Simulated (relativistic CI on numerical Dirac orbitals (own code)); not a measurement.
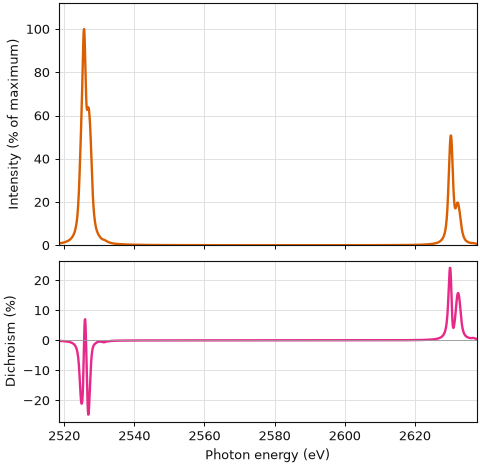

Computed core-level spectrum (absorption) of an ion of charge +3 in a field of D3d symmetry with 10Dq = 18,500, Dσ = −140, Dτ = 170 cm⁻¹. Multiplet model: relativistic Dirac–Coulomb–Breit theory, one configuration a step, Slater integrals scaled by 0.8, 300 K, Voigt broadening (Lorentzian 0.96 eV, Gaussian 0.5 eV full widths), computed with a radial Dirac CI code. Dichroism is for the ground state at zero temperature, magnetised by an exchange field of 10 meV on Sz.

Q: Which element and which edge or line is it?

A: L₂,₃ X-ray absorption of Mo IV (Mo³⁺), initial configuration [Kr] 4d³. The main maxima lie at 2525.7 eV (100), 2526.9 eV (64), 2630.3 eV (51) and 2632.2 eV (20), heights in % of the largest; the centroid is at 2558.1 eV. The lower edge holds 0.69 of the intensity (branching ratio, edges parted at 2582 eV), and the core spin-orbit splitting of the orbitals is 109 eV. The ground state has S = 1.50. The circular dichroism (Δm = −1 less Δm = +1) is largest at 2526.9 eV, −25 % of the isotropic maximum; its integrals over the lower and upper edge are −0.043 and 0.050 of the sum over the three polarisations. The magnetised ground state has ⟨Lz⟩ = 0.16 and ⟨Sz⟩ = −1.50.

Note: free-ion energies, so absolute edge positions are off by a few eV from solids.
